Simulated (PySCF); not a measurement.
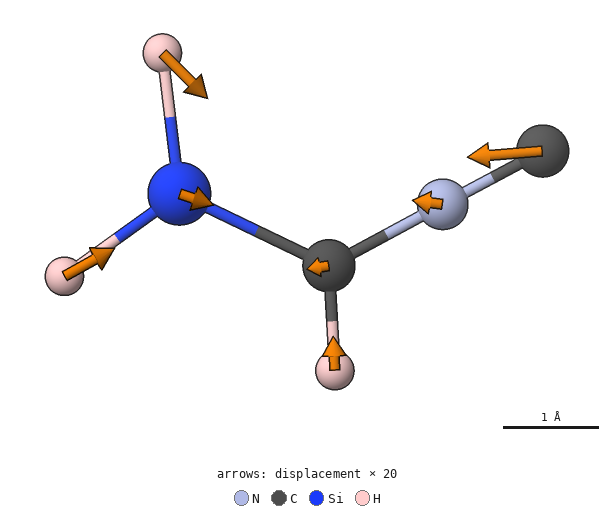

This is a relaxation of C$_{2}$H$_{3}$NSi. The starting structure is drawn; orange arrows show the displacements, 20 times their true length. The two geometries are superimposed by the best rigid fit.

The picture is a ball-and-stick view, seen face on.

It is one of the separated reactants of a reaction.

These are results of RKS PBE0-D4/def2-TZVP, density fitting (PySCF), not measurements. 

Describe the change and its energy.

Answer. Over 4 geometry steps the energy falls by 0.055 eV. The largest move after the best rigid fit is that of a C atom, 0.040 Å. By element the largest moves are C 0.040 Å, H 0.034 Å, Si 0.020 Å, N 0.017 Å. Some distances before and after: C–Si 1.748 → 1.718 Å, C–N 1.195 → 1.171 Å, C–H 1.106 → 1.087 Å, H–Si 1.492 → 1.473 Å.

Time and hardware: the PBE0-D4/def2-TZVP run behind this (7 atoms in its input) took 39 s of wall time on 2 threads of virtual AMD Turin. The host was shared, so the time is rough.
